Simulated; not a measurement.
# RaCl₂: single-point calculation

The run: single-point calculation of RaCl₂ (Fm-3m, 3 atoms in the cell). Method and program: DFT PBEsol, scalar-relativistic, plane waves, PAW, no spin polarisation.

The structure was built on a prototype by a generator; it need not be a known phase.

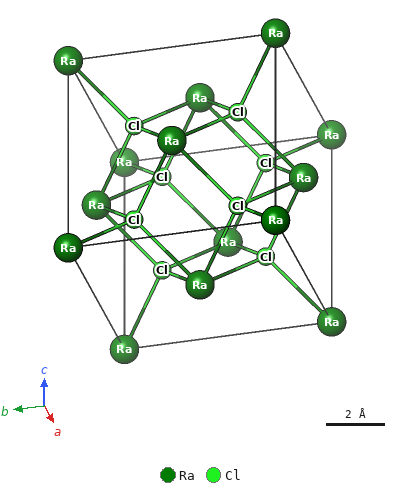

**Figure 1.** The structure (ball-and-stick view of the cell 4 times as large as that of the calculation, set on its symmetry axes, seen at an oblique angle).

The input
```yaml
crystal:
  lattice:
    - [0.0, 3.7388738036, 3.7388738036]
    - [3.7388738036, 0.0, 3.7388738036]
    - [3.7388738036, 3.7388738036, 0.0]
  atoms:
    - { symbol: Ra, position: [0.0, 0.0, 0.0] }
    - { symbol: Cl, position: [0.25, 0.25, 0.25] }
    - { symbol: Cl, position: [0.75, 0.75, 0.75] }
basis:
  ecutwfc: 600
  ecutrho_ratio: 5
kpoints:
  mp_grid: { grid: [4, 4, 4] }
hamiltonian:
  xc: pbesol
scf:
  occupations: { method: gaussian, width: 0.1 }
output:
  forces: true
  stress: true
  eigenvalues: true
```

Run as:
```bash
dft run input.yaml --threads 2 --pin off --max-ram 4096MiB --backend cpu --events-out ev --progress --plain --runs-dir out
```

The program's output
```
Engine: dft, aarch64-unknown-linux-gnu
Pseudopotentials: kind: paw
Pseudopotential: Ra, paw, valence charge 20, recommended cutoff 540 eV (normal), Ra.paw
Pseudopotential: Cl, paw, valence charge 7, recommended cutoff 420 eV (normal), Cl.paw
Functional definition: PBEsol
  exchange = pbesol_x
  correlation = pbesol_c
Crystal: 3 atoms, lattice volume = 104.533 Å³
Basis set: ecut = 600 eV, 3479 PW (Γ), exchange–correlation on 96×96×96 points (8 copies of the dense FFT grid, shifted against one another)
Bands: 21, of which v1, the nominal top of the filled ones, is band 17 counted from 1 (16 counted from 0)
Symmetry: 48 space group operations
Space group: Fm-3m (ITA 225), of the structure as read, at distance tolerance 4.7e-5 Å
k-points: 8 of 64
Non-local potential: Ra, projectors of the file, l = 0: 3, l = 1: 3, l = 2: 3, l = 3: 3
Non-local potential: Cl, projectors of the file, l = 0: 2, l = 1: 2, l = 2: 2
PAW form: soft (Blöchl's): semilocal exchange-correlation on the pseudo side does not see the compensation charge
PAW frozen core: Ra, regenerated for the run's functional, and the local potential with it (the file was generated under x = pbe(κ = 0.804, μ = 0.2195149727645171), c = pbe(β = 0.06672455060314922))
PAW frozen core: Cl, regenerated for the run's functional, and the local potential with it (the file was generated under x = pbe(κ = 0.804, μ = 0.2195149727645171), c = pbe(β = 0.06672455060314922))
PAW one-centre angular grid: Ra, 590 points (default); XC on 64 Gauss nodes
PAW one-centre angular grid: Cl, 110 points (default); XC on 64 Gauss nodes
Initial density: superposition of atomic densities (chi_scale 0.1, normalization cell, long waves kept (reshape's long-wave potential 0.00 eV rms))
Initial wavefunctions: pseudopotential atomic-orbital guess
Functional: x = pbesol(κ = 0.804, μ = 0.12345679012345678), c = pbesol(β = 0.046)
SCF iter   1: F=—  HF=-17317.360919 eV  |F-HF|=—  |Δ(HF+E_count)|=         —  Δρ=5.43e-2  dr2=6.75e0  ethr=3.10e-3  ⟨swp⟩=9.9  Hψ=1081  notcnv=0
preconditioner: auto → none  [insulator: Δε(μ)=3.693 eV  Ē_g=11.372 eV  σ=0.100 eV  W_gap=1.00  n_scr=14 (ndim 8)  ℏωp=17.0 eV  f_vac=0.055  D(μ)=0.00/eV (n_scr^D=0)  ε∞_Penn≈3.2]
SCF iter   2: F=—  HF=-17314.710418 eV  |F-HF|=—  |Δ(HF+E_count)|=    2.65e0  Δρ=1.86e-2  dr2=4.87e-1  ethr=3.10e-3  ⟨swp⟩=5.1  Hψ=520  notcnv=0
SCF iter   3: F=—  HF=-17314.569541 eV  |F-HF|=—  |Δ(HF+E_count)|=   1.41e-1  Δρ=5.78e-3  dr2=3.31e-2  ethr=1.43e-3  ⟨swp⟩=2.4  Hψ=296  notcnv=0
SCF iter   4: F=—  HF=-17314.572842 eV  |F-HF|=—  |Δ(HF+E_count)|=   3.30e-3  Δρ=1.61e-3  dr2=2.17e-3  ethr=9.73e-5  ⟨swp⟩=2.2  Hψ=333  notcnv=0
SCF iter   5: F=—  HF=-17314.575093 eV  |F-HF|=—  |Δ(HF+E_count)|=   2.25e-3  Δρ=2.84e-4  dr2=5.70e-5  ethr=6.38e-6  ⟨swp⟩=2.1  Hψ=269  notcnv=0
SCF iter   6: F=—  HF=-17314.575226 eV  |F-HF|=—  |Δ(HF+E_count)|=   1.34e-4  Δρ=2.84e-5  dr2=2.78e-7  ethr=1.68e-7  ⟨swp⟩=2.0  Hψ=253  notcnv=0
SCF iter   7: F=-17314.575226 eV  HF=-17314.575226 eV  |F-HF|=1.12e-8  |Δ(HF+E_count)|=   7.03e-8  Δρ=2.73e-6  dr2=5.70e-9  ethr=2.94e-10  ⟨swp⟩=10.0  Hψ=1165  notcnv=0
SCF 1 converged in 7 iterations: F = -17314.575226 eV  dr2 = 5.70e-9
  greatest PAW one-centre occupation: 0.994 electrons in one spin orbital (limit 2), on the Ra atom at site 0 (counted from 0), in its partial waves of l = 2
SCF converged after 7 iterations
Free energy (F): -17314.575226 eV
Harris-Foulkes:  -17314.575226 eV  (|F-HF|=1.12e-8)
Internal energy: -17314.575226 eV  (E = F + TS)
E sigma→0 (E₀):  -17314.575226 eV
Fermi energy:    6.004368 eV
--- Per-component energies (eV) ---
  E_band       = -650.252717
  E_kinetic    = 647.551527
  E_local      = -3861.724875  (includes V_loc(G=0)·N_el)
  E_nonlocal   = 546.036518
  E_hartree    = 1437.203677
  E_xc         = -806.776637
  E_vxc        = -439.564185  (∫ρ·V_xc dr)
  E_paw        = -12543.623548  (= ΣΔE_a)
  E_vpaw       = -416.958088  (= ΣTr[D̂ρ^β])
  E_aug_tail   = 0.000241  (compensation charges beyond the density's cutoff)
  E_ewald      = -2733.617208
  E_core_change = 0.375079  (= ΣΔE_core)
  E_smearing   = -0.000000  (= −TS)
  E_closure    = 0.000000  (closes the sum)
  Σ components = -17314.575226   (vs F -17314.575226, Δ=0.00e0)
--- Forces (eV/Å), atoms counted from 1 ---
  atom   1  Ra    -0.00000000     0.00000000    -0.00000000
  atom   2  Cl     0.00000000     0.00000000     0.00000000
  atom   3  Cl    -0.00000000     0.00000000    -0.00000000
  max |Σ_I F_I| component: 1.39e-17 eV/Å
--- Stress (GPa, compression-positive) ---
       -0.770177      -0.000000       0.000000
       -0.000000      -0.770177      -0.000000
        0.000000      -0.000000      -0.770177
  P = ⅓ Tr σ = -0.7702 GPa (-7.702 kbar)
--- Band table (eV; the first three rows and the last of 8) ---
  k-point 0: bands = ["-57.1159", "-57.1159", "-57.1116", "-57.1116", "-57.1116", "-23.1703", "-9.1349", "-8.6729", "-4.9168", "-4.9168", "-4.9168", "1.8844", "1.8844", "1.8844", "3.3950", "3.3950", "3.3950", "8.5495", "9.8474", "9.8474", "13.1128"]
  k-point 1: bands = ["-57.1159", "-57.1159", "-57.1116", "-57.1116", "-57.1116", "-23.1667", "-9.1521", "-8.7653", "-4.9481", "-4.9481", "-4.8012", "2.0923", "2.0923", "2.3459", "2.9021", "3.2350", "3.2350", "9.6531", "10.1925", "10.1925", "11.6313"]
  k-point 2: bands = ["-57.1159", "-57.1159", "-57.1116", "-57.1116", "-57.1116", "-23.1631", "-9.1061", "-8.9267", "-4.9787", "-4.9787", "-4.6601", "2.3356", "2.3356", "2.4827", "2.8248", "3.0581", "3.0581", "10.4823", "10.4823", "10.8245", "11.0250"]
  k-point 7: bands = ["-57.1159", "-57.1159", "-57.1116", "-57.1116", "-57.1116", "-23.1607", "-9.0502", "-9.0502", "-5.0686", "-4.7557", "-4.7557", "1.7633", "2.3551", "2.8886", "2.8886", "3.2734", "3.3865", "9.6970", "10.8709", "10.8709", "10.8795"]
```

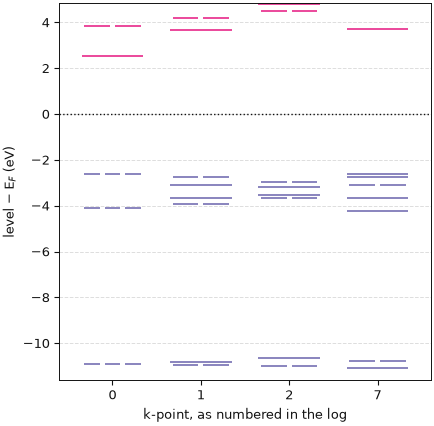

**Figure 2.** Kohn–Sham levels near the Fermi level (dotted) at the few k-points that the log prints; levels within 0.02 eV of each other stand side by side. Among these points the highest filled and lowest empty levels are 5.15 eV apart; the gap on the full mesh, 5.09 eV, has an edge at a point that isn't printed.

Key numbers

- outcome: converged
- space group (tolerance 0.01 Å): Fm-3m (225)
- electrons treated: 34
- free energy: −17314.5752 eV
- Fermi energy: 6.004 eV
- gap on the k-point mesh: 5.09 eV
- pressure: −0.77 GPa
- largest force (length of the vector): under 0.001 eV/Å
- hardware: 2 threads of Arm Neoverse V1, 24 GiB of memory available, shared host
- wall time: 1.8 s (CPU time 3.2 s)
- peak memory: 0.53 GiB

Remarks

Spin–orbit coupling is left out, which matters for Ra.
